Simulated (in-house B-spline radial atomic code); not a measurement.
The francium ion Fr³⁺ in the configuration [Xe] 4f14 5d10 6s2 6p4 (open shells shared over both j by 2j + 1). It is put inside a hard spherical wall of varying radius. Level of theory: Dirac-Hartree-Fock, average of configuration, Fermi nucleus, hard spherical wall, basis-set limit. Computed with an in-house B-spline radial code. Wanted, and plotted below: the energy of another filling against the starting one at the same radius, on a scale that is linear within ±10 eV and logarithmic beyond.

Against 4f14 5d10 6s2 6p4: 4f14 5d10 6s1 6p5 lies 19.3 eV above it at 7.23 bohr and never crosses it, ending at 85.7 eV at 1.4 bohr. At the tightest wall the lowest of the fillings run is 4f14 5d10 6s2 6p4; others weren't tried.

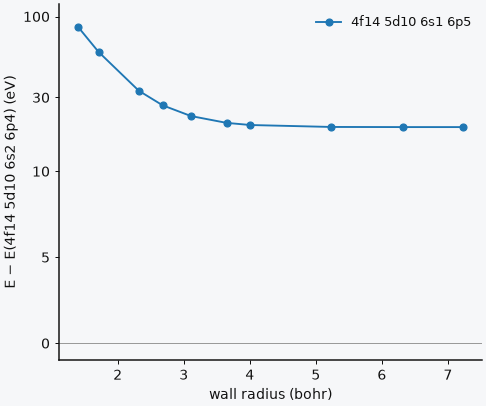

Cost: 20 timed runs behind this took 1.1 to 1.4 s of wall time each (median 1.2 s), on one thread (processor not recorded).
